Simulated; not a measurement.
# Calculations on BSiH7

**1. Relaxation**

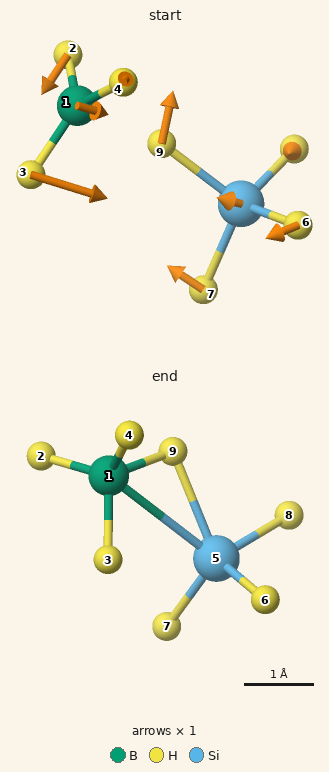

The structure of BSiH$_{7}$ before (top) and after (bottom) a relaxation, at one scale. The orange arrows give the displacements, at their true length.

The picture is a ball-and-stick view, seen from a free direction.

The run was meant to prepare an end point of a later path (reaction) calculation, from a guessed geometry; whether the relaxed structure still is that end point isn't judged here.

Method: RKS r2SCAN-D4/def2-SVP. Set-up: no spin polarisation; force threshold 0.03 eV/Å; at most 50 steps.

### Summarise the run.

The atom that moves furthest after the best rigid fit is H3 (1.18 Å). Largest moves by element: H 1.18 Å, B 0.57 Å, Si 0.44 Å. Some distances before and after: H3–Si5 3.439 → 1.931 Å, B1–Si5 3.130 → 2.168 Å, B1–H9 1.720 → 1.286 Å, Si5–H9 1.494 → 1.678 Å. New bonds form, among them: B1–H9 (1.72 → 1.29 Å), B1–Si5 (3.13 → 2.17 Å). Among the angles between lasting bonds that change: H8–Si5–H9 105.1° → 84.8°, H2–B1–H3 119.9° → 108.6°, H6–Si5–H9 109.9° → 120.4°. Over 16 geometry steps the energy falls by 11.9 kcal/mol. The largest force component goes from 0.48 to 0.023 eV/Å.

**2. Relaxation**

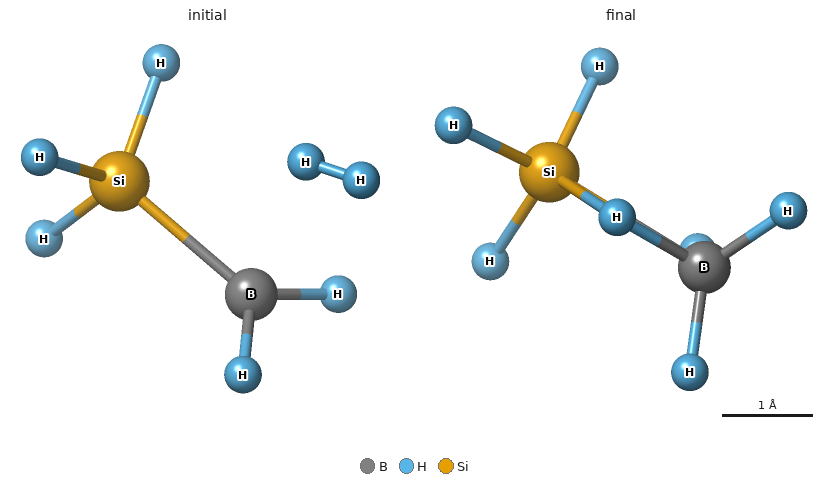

The structure of BSiH₇ before (left) and after (right) a relaxation, at one scale.

The picture is a ball-and-stick view, seen at a tilt.

The run was meant to prepare an end point of a later path (reaction) calculation, from a guessed geometry; whether the relaxed structure still is that end point isn't judged here.

All numbers below come from RKS r2SCAN-D4/def2-SVP.

Input file:
```yaml
crystal:
  periodic: [false, false, false]
  atoms:
    - { symbol: B, position_ang: [-0.112579, -0.49882, -0.11503] }
    - { symbol: H, position_ang: [0.358277, 0.662032, 1.912921] }
    - { symbol: H, position_ang: [0.79766, 0.092462, -0.643775] }
    - { symbol: H, position_ang: [-1.20511, 0.019107, -0.137433] }
    - { symbol: Si, position_ang: [0.052007, -2.355178, 0.523376] }
    - { symbol: H, position_ang: [-0.299967, -3.230703, -0.646211] }
    - { symbol: H, position_ang: [1.427509, -2.732482, 0.975759] }
    - { symbol: H, position_ang: [-0.901512, -2.690693, 1.627833] }
    - { symbol: H, position_ang: [0.359416, -0.055525, 1.832361] }
basis:
  gaussian: { orbitals: def2-SVP }
hamiltonian:
  xc: r2scan
  dispersion: d4
relax:
  f_tol: 0.03
  max_steps: 50
output:
  orbitals: {}
```

Command:
```bash
dft run input.yaml --threads 1 --pin off --max-ram 2048MiB --backend cpu --events-out ev --progress --plain --runs-dir out
```

> Describe what moved and what it gained.

The largest move after the best rigid fit is that of H9, 1.31 Å. Largest moves by element: H 1.31 Å, B 0.75 Å, Si 0.24 Å. Some distances before and after: H2–H9 0.722 → 1.921 Å, B1–H2 2.384 → 1.208 Å, Si5–H9 2.664 → 1.674 Å, H4–Si5 2.767 → 1.931 Å. New bonds form, among them: B1–H2 (2.38 → 1.21 Å), B1–H9 (2.05 → 1.29 Å), Si5–H9 (2.66 → 1.67 Å). Bonds break, among them: H2–H9 (0.72 → 1.92 Å). Among the angles between lasting bonds that change: H4–B1–Si5 119.0° → 62.1°, B1–Si5–H8 113.4° → 104.9°, H3–B1–H4 117.6° → 109.7°. Over 26 accepted moves (29 points after the start) the energy falls by 1.025 eV. The largest force component goes from 1.7 to 0.02 eV/Å. The line search rejected the trial steps at points 5, 16, 22 of the run, counted from 0. The forces were under the threshold at step 23 (counted from 0), but the run went on from there.

**3. Path**

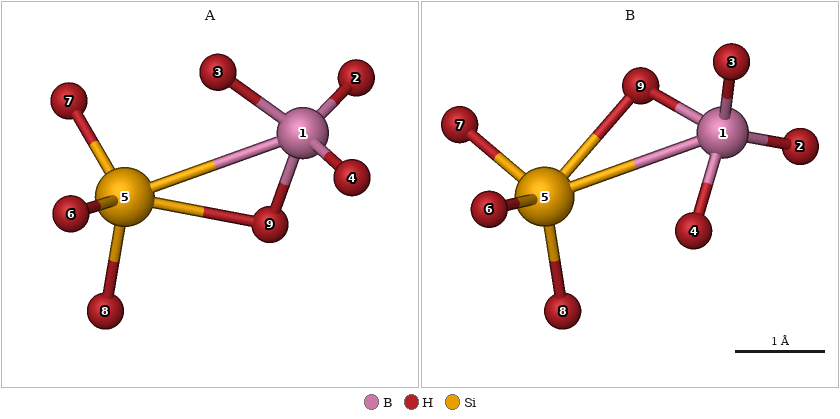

The two relaxed end points of a path for BSiH₇. The picture is a ball-and-stick view, seen from a free direction.

Computed with RKS r2SCAN-D4/def2-SVP.

Settings: 7 movable images; climbing image; force threshold 0.05 eV/Å; iteration limit 60.

Start:
```xyz
9

B    -0.1111   -0.0744    0.3538
H     0.5952    0.7487    0.8847
H     0.5744   -0.7311   -0.4362
H    -1.1628    0.2155   -0.1636
Si    0.1961   -2.1768    0.7873
H    -0.4041   -2.8700   -0.3825
H     1.6702   -2.3314    0.8990
H    -0.3985   -2.8102    2.0112
H    -0.4837   -0.7601    1.3760
```

End:
```xyz
9

B     0.0024   -0.0734    0.3030
H    -0.0683    0.7545    1.1798
H     0.3346    0.2064   -0.8239
H    -1.0514   -0.7186    0.2793
Si    0.0868   -2.1754    0.8365
H    -0.3732   -2.8710   -0.3939
H     1.3802   -2.8243    1.2358
H    -0.8332   -2.3126    1.9960
H     0.9977   -0.7755    0.7173
```

**What barrier does the band find between them, and by what path?**

The barrier is about 0.055 eV in both directions, with image 4 at the top; the ends have the same energy. No bond forms or breaks between the ends. Bond angles that change up to the highest image, for instance: H4–B1–Si5 116.2° → 84.0°, H7–Si5–H9 117.6° → 94.5°. The band converged in 19 iterations. The largest component of the band force went from 4.1 to 0.04 eV/Å. The climbing image converged on the top of the path. Its vibrational analysis gives one imaginary mode (208i cm⁻¹), as a transition state must have.

Energies of the converged images:

```
image  path (Å)  E (eV)
    0      0.00   0.000
    1      0.38   0.006
    2      0.76   0.020
    3      1.14   0.043
    4      1.51   0.055
    5      1.90   0.042
    6      2.29   0.020
    7      2.68   0.006
    8      3.07   0.000
```

The geometry at the top of the path:

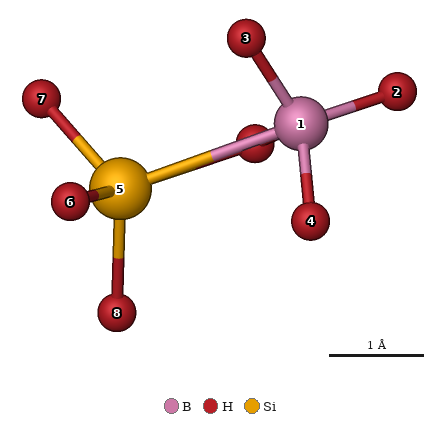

The run took 110 s on 1 thread of AMD EPYC 9R45 96-Core Processor (Zen 5), with other jobs on the host, peak memory 0.14 GiB.
